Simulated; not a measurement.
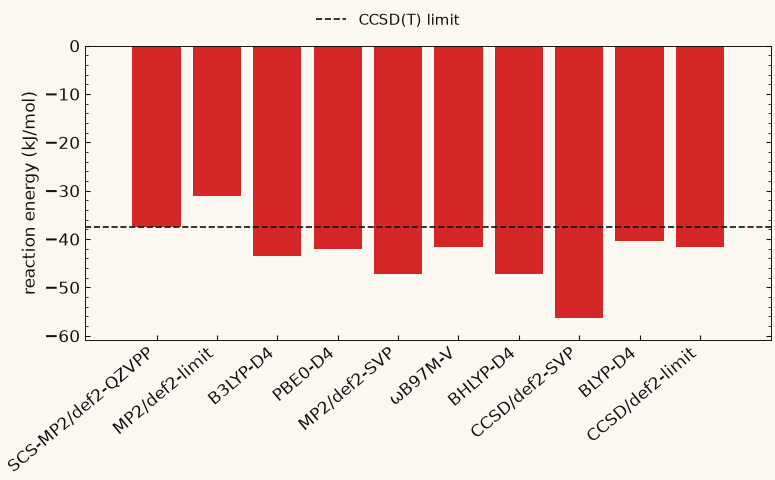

Electronic reaction energy of CH₈Ge₂ ([CH3][GeH2][GeH3]) + H₂ ([H][H]) → Ge₂H₆ ([GeH3][GeH3]) + CH₄ (C) (SMILES in brackets) at several levels (functionals in def2-TZVPP unless a basis is named), isolated molecules at PBE0-D4 triple-zeta geometries, minima by their frequencies, no zero-point or thermal terms. The line is frozen-core CCSD(T) at the basis limit (MP2 extrapolated from triple and quadruple zeta, plus CCSD(T) less MP2 in a smaller set). The distance of SCS-MP2/def2-QZVPP, MP2/def2-SVP and CCSD/def2-SVP to the limit includes basis error.

### What range do the values span, the line included?

From −56.3 kJ/mol (CCSD/def2-SVP) to −31.1 kJ/mol (MP2/def2-limit).

### Give the values.

| level | kJ/mol | less CCSD(T) limit |
| --- | --- | --- |
| SCS-MP2/def2-QZVPP | −37.6 | 0.0 |
| MP2/def2-limit | −31.1 | 6.4 |
| B3LYP-D4 | −43.5 | −6.0 |
| PBE0-D4 | −42.0 | −4.5 |
| MP2/def2-SVP | −47.2 | −9.7 |
| ωB97M-V | −41.7 | −4.2 |
| BHLYP-D4 | −47.3 | −9.8 |
| CCSD/def2-SVP | −56.3 | −18.8 |
| BLYP-D4 | −40.3 | −2.8 |
| CCSD/def2-limit | −41.6 | −4.1 |
| CCSD(T) limit | −37.5 | 0.0 |

Note: no scalar relativity up to krypton; outer-core shells are correlated without core-valence functions, which makes the correlated values less sure.
